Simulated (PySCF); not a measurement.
## Frequency calculation, with input and output: KF

The run: frequency calculation of KF. Method and program: PBE0-D3(BJ)/def2-SVPD harmonic vibrations by differences of gradients, gas phase (PySCF 2.14.0).

The geometry comes from this level: PBE0-D3(BJ)/def2-SVPD.

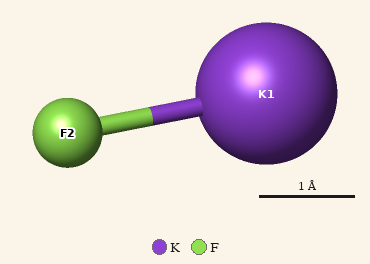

Figure 1. The structure as given in the input (ball-and-stick view, seen at a tilt; atoms are numbered from 1 in the order of the input). Sticks mark near contacts.

The input
```
{"job": {"kind": "irdft", "xc": "PBE0", "basis": "def2-SVPD", "disp": "d3bj", "grid": 2}, "charge": 0, "multiplicity": 1, "parts": [{"atoms": "0-0", "charge": 1, "multiplicity": 1}, {"atoms": "1-1", "charge": -1, "multiplicity": 1}]}
K      0.138841    -0.061721    -0.122426
F      1.606335    -0.421711    -1.746877
```

The first line tells a small driver script what to run in PySCF; the rest is the geometry in Å.

Run on 1 CPU thread, shared host.

Launched with:
```bash
OMP_NUM_THREADS=1 python <driver script> task.json out
```

What the program printed
```
coarse grid: 3504 points
cycle   1  E = -699.2766816352  dE = -1.449e-01  |g| = 7.726e-01  |ddm| = 1.182e+00
cycle   2  E = -695.6059655373  dE =  3.671e+00  |g| = 3.678e+00  |ddm| = 2.707e+00
cycle   3  E = -699.3952690560  dE = -3.789e+00  |g| = 9.425e-02  |ddm| = 2.537e+00
cycle   4  E = -699.3972820796  dE = -2.013e-03  |g| = 3.107e-02  |ddm| = 1.343e-01
cycle   5  E = -699.3974587597  dE = -1.767e-04  |g| = 8.723e-03  |ddm| = 2.261e-02
cycle   6  E = -699.3974715983  dE = -1.284e-05  |g| = 1.095e-03  |ddm| = 4.523e-03
cycle   7  E = -699.3974718129  dE = -2.146e-07  |g| = 1.094e-04  |ddm| = 7.038e-04
final grid: 24288 points
cycle   8  E = -699.4025735869  dE = -7.807e-05  |g| = 1.753e-03  |ddm| = 1.227e-02
cycle   9  E = -699.4025739645  dE = -3.776e-07  |g| = 1.626e-03  |ddm| = 2.248e-03
cycle  10  E = -699.4025743258  dE = -3.614e-07  |g| = 7.491e-04  |ddm| = 1.232e-03
cycle  11  E = -699.4025744237  dE = -9.788e-08  |g| = 6.137e-05  |ddm| = 4.760e-04
cycle  12  E = -699.4025744246  dE = -8.500e-10  |g| = 4.095e-06  |ddm| = 5.537e-05
```

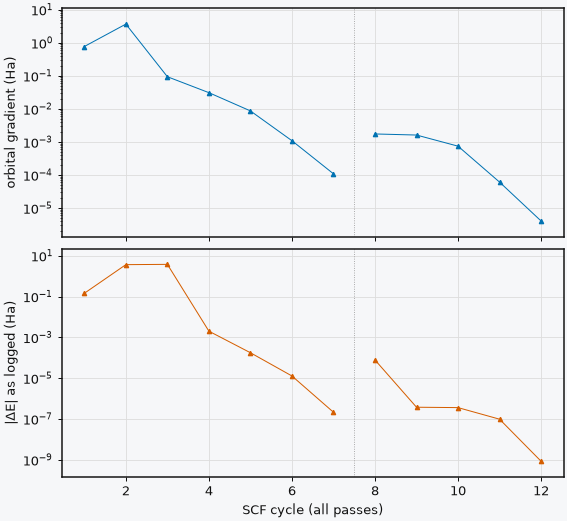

Figure 2. Convergence of the self-consistent field: orbital gradient and size of the energy change against the SCF cycle. The dotted line marks the change from a coarse to the final integration grid. The first 7 cycles use a coarse grid, the final grid takes over at cycle 8, and the field converges after 12 cycles in all.

```
converged SCF energy = -699.4025744246

mode    cm-1     km/mol
  1     419.5     93.24
```

Summary

- outcome: converged
- total energy: −699.402574 hartree
- wall time: 6.9 s
- peak memory: 0.36 GiB

Hardware used: one thread of Arm Neoverse V1. The machine was shared with other jobs.
